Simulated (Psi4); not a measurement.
# Polarizability calculation, with input and output: AlOF2

AlOF2, multiplicity 2, computed with BLYP/aug-cc-pCVDZ, UKS (Psi4 1.11).

The run did not end well.

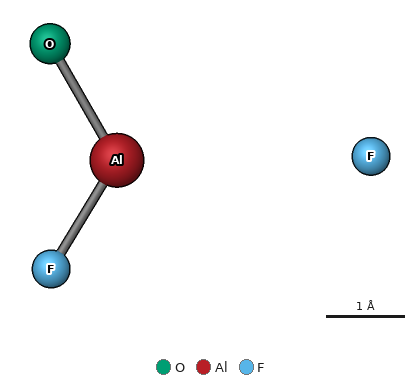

**Figure 1.** The input geometry (ball-and-stick view, seen on its broad side). Sticks mark near contacts.

Input (run.py)
```python
import psi4
from rdkit import Chem

psi4.set_memory(1600000000)
psi4.set_num_threads(1)
psi4.set_output_file('run.log', False)

rd = Chem.SDMolSupplier('alf2o.sdf', removeHs=False, sanitize=False)[0]
xyz = rd.GetConformer().GetPositions()
atoms = '\n'.join(f'{a.GetSymbol()} {x:.4f} {y:.4f} {z:.4f}' for a, (x, y, z) in zip(rd.GetAtoms(), xyz))
molecule = psi4.geometry('0 2\n' + atoms + '')

psi4.set_options(dict(basis='aug-cc-pCVDZ', reference='uks'))

e_tot, wfn = psi4.properties('BLYP', properties=['dipole_polarizabilities'], return_wfn=True)
print(f'BLYP energy: {e_tot:.10f} Eh')
```

File alf2o.sdf
```

     RDKit          3D

  4  2  0  0  0  0  0  0  0  0999 V2000
    2.1595   -0.5050    1.8201 O   0  0  0  0  0  1  0  0  0  0  0  0
    1.4760    0.4102    0.5277 Al  0  0  0  0  0  2  0  0  0  0  0  0
   -1.4772   -0.4016   -0.5925 F   0  0  0  0  0 15  0  0  0  0  0  0
    2.3270    1.6538   -0.0952 F   0  0  0  0  0  0  0  0  0  0  0  0
  2  1  1  0
  4  2  1  0
M  RAD  2   1   2   2   2
M  END
$$$$
```

Hardware: 1 thread of AMD EPYC (Zen 5), 16 GiB of memory available, shared host.

Command:
```bash
python run.py
```

Output
```
h
    h
    h

    -----------------------------------------------------------------------

    Memory:     1.5 GiB
    Threads:    1
                ecpint, einsums, f̶o̶r̶t̶e̶, gauxc, gcp, g̶d̶m̶a̶, geometric, g̶p̶u̶_̶d̶f̶c̶c̶,
                i̶n̶t̶e̶g̶r̶a̶t̶o̶r̶x̶x̶, i̶p̶i̶, libefp, m̶d̶i̶, m̶p̶2̶d̶, m̶r̶c̶c̶, ooo,
                o̶p̶e̶n̶f̶e̶r̶m̶i̶o̶n̶p̶s̶i̶4̶, pcmsolver, p̶s̶i̶4̶f̶o̶c̶k̶c̶i̶, p̶s̶i̶x̶a̶s̶,
                p̶y̶e̶i̶n̶s̶u̶m̶s̶, r̶e̶s̶p̶, s̶i̶m̶i̶n̶t̶, s̶n̶s̶m̶p̶2̶,
                v̶2̶r̶d̶m̶_̶c̶a̶s̶s̶c̶f̶

   => Loading Basis Set <=

    Name: AUG-CC-PCVDZ
    Role: ORBITAL
    Keyword: BASIS

         ---------------------------------------------------------
                                   SCF
                              UKS Reference
                        1 Threads,   1525 MiB Core
         ---------------------------------------------------------

  ==> Geometry <==

    Molecular point group: c1
    Full point group: C1

    Geometry (in Angstrom), charge = 0, multiplicity = 2:

       Center              X                  Y                   Z               Mass
    ------------   -----------------  -----------------  -----------------  -----------------
         O            1.041716023095    -0.835728883043     1.446083931946    15.994914619570
         AL           0.358216023095     0.079471116957     0.153683931946    26.981538530000
         F           -2.594983976905    -0.732328883043    -0.966516068054    18.998403162730
         F            1.209216023095     1.323071116957    -0.469216068054    18.998403162730

  Running in c1 symmetry.

  Rotational constants: A =      0.23235  B =      0.07849  C =      0.05867 [cm^-1]
  Rotational constants: A =   6965.79933  B =   2352.95357  C =   1758.84076 [MHz]
  Nuclear repulsion =  120.618672402454109

  Charge       = 0
  Multiplicity = 2
  Electrons    = 39
  Nalpha       = 20
  Nbeta        = 19

  ==> Algorithm <==

  SCF Algorithm Type is DF.
  DIIS enabled.
  MOM disabled.
  Fractional occupation disabled.
  Guess Type is SAD.
  Energy threshold   = 1.00e-06
  Density threshold  = 1.00e-06
  Integral threshold = 1.00e-12

  ==> Primary Basis <==

  Basis Set: AUG-CC-PCVDZ
    Blend: AUG-CC-PCVDZ
    Number of shells: 47
    Number of basis functions: 117
    Number of Cartesian functions: 126
    Spherical Harmonics?: true
    Max angular momentum: 2

  ==> DFT Potential <==

   => LibXC <=

    Version 7.1.2

   => Composite Functional: BLYP <=

    BLYP GGA Exchange-Correlation Functional

    Deriv               =              1
    GGA                 =           TRUE
    Meta                =          FALSE

    Exchange Hybrid     =          FALSE
    MP2 Hybrid          =          FALSE

   => Exchange Functionals <=

    1.0000     XC_GGA_X_B88

   => Correlation Functionals <=

    1.0000     XC_GGA_C_LYP

   => LibXC Density Thresholds  <==

    XC_GGA_C_LYP:  1.00E-14
    XC_GGA_X_B88:  1.00E-15

   => Molecular Quadrature <=

    Radial Scheme          =       TREUTLER
    Pruning Scheme         =           NONE
    Nuclear Scheme         =       TREUTLER

    Blocking Scheme        =         OCTREE
    BS radius alpha        =              1
    Pruning alpha          =              1
    Radial Points          =             75
    Spherical Points       =            302
    Total Points           =          89169
    Total Blocks           =            746
    Max Points             =            255
    Max Functions          =            108
    Weights Tolerance      =       1.00E-15

   => Loading Basis Set <=

    Name: (AUG-CC-PCVDZ AUX)
    Role: JKFIT
    Keyword: DF_BASIS_SCF

  ==> Integral Setup <==

  DFHelper Memory: AOs need 0.037 GiB; user supplied 0.910 GiB.
  SCF_SUBTYPE=INCORE selected. In-core MEM_DF algorithm will be used.
  Using in-core AOs.

  ==> MemDFJK: Density-Fitted J/K Matrices <==

    J tasked:                   Yes
    K tasked:                    No
    wK tasked:                   No
    Memory [MiB]:               931
    Algorithm:                 Core
    Schwarz Cutoff:           1E-12
    Mask sparsity (%):       9.6282
    Fitting Condition:        1E-10

   => Auxiliary Basis Set <=

  Basis Set: (AUG-CC-PCVDZ AUX)
    Blend: DEF2-UNIVERSAL-JKFIT
    Number of shells: 113
    Number of basis functions: 359
    Number of Cartesian functions: 434
    Spherical Harmonics?: true
    Max angular momentum: 4

  Cached 100.0% of DFT collocation blocks in 0.208 [GiB].

  Minimum eigenvalue in the overlap matrix is 1.0674018134E-03.
  Reciprocal condition number of the overlap matrix is 2.1990528703E-04.
    Using symmetric orthogonalization.

  ==> Pre-Iterations <==

  SCF Guess: Superposition of Atomic Densities via on-the-fly atomic UHF (no occupation information).

   -------------------------
    Irrep   Nso     Nmo
   -------------------------
     A        117     117
   -------------------------
    Total     117     117
   -------------------------

  ==> Iterations <==

                           Total Energy        Delta E     RMS |[F,P]|

   @DF-UKS iter SAD:  -516.42124148711935   -5.16421e+02   0.00000e+00
   @DF-UKS iter   1:  -516.62517337219163   -2.03932e-01   1.03784e-02 DIIS/ADIIS
   @DF-UKS iter   2:  -507.86439184954554    8.76078e+00   2.36936e-02 DIIS/ADIIS
   @DF-UKS iter   3:  -516.94813719781780   -9.08375e+00   6.96951e-03 DIIS/ADIIS
   @DF-UKS iter   4:  -516.45702260119799    4.91115e-01   1.15112e-02 DIIS/ADIIS
   @DF-UKS iter   5:  -517.02118479908859   -5.64162e-01   5.79273e-03 DIIS/ADIIS
   @DF-UKS iter   6:  -517.05142583999611   -3.02410e-02   5.43374e-03 DIIS/ADIIS
   @DF-UKS iter   7:  -517.15532948637326   -1.03904e-01   3.82447e-03 DIIS/ADIIS
   @DF-UKS iter   8:  -517.14819171107604    7.13778e-03   4.26028e-03 DIIS/ADIIS
   @DF-UKS iter   9:  -517.18485630694227   -3.66646e-02   3.68684e-03 DIIS/ADIIS
[... 81 lines of further cycles ...]
   @DF-UKS iter  91:  -517.09774537623127   -1.10284e-02   4.83772e-03 DIIS/ADIIS
   @DF-UKS iter  92:  -517.13391994509379   -3.61746e-02   4.31699e-03 DIIS/ADIIS
   @DF-UKS iter  93:  -517.17180537186380   -3.78854e-02   3.87945e-03 DIIS/ADIIS
   @DF-UKS iter  94:  -517.16104487486780    1.07605e-02   4.01975e-03 DIIS/ADIIS
   @DF-UKS iter  95:  -517.16113797164405   -9.30968e-05   4.01338e-03 DIIS/ADIIS
   @DF-UKS iter  96:  -517.15963520669709    1.50276e-03   4.04146e-03 DIIS/ADIIS
   @DF-UKS iter  97:  -517.16232501530317   -2.68981e-03   3.99973e-03 DIIS/ADIIS
   @DF-UKS iter  98:  -517.17960945980712   -1.72844e-02   3.75720e-03 DIIS/ADIIS
   @DF-UKS iter  99:  -517.18581571894447   -6.20626e-03   3.65232e-03 DIIS/ADIIS
   @DF-UKS iter 100:  -517.21819151123020   -3.23758e-02   3.22334e-03 DIIS/ADIIS

PsiException: Could not converge SCF iterations in 100 iterations.

  Failed to converge.
```

What the run reported

| quantity | value |
| --- | --- |
| outcome | not converged |
| wall time | 28 s |
| peak memory | 0.51 GiB |

Diagnosis

The run did not converge: “psi4.driver.p4util.exceptions.SCFConvergenceError: Could not converge SCF iterations in 100 iterations.” Its last values aren't those of a finished run.
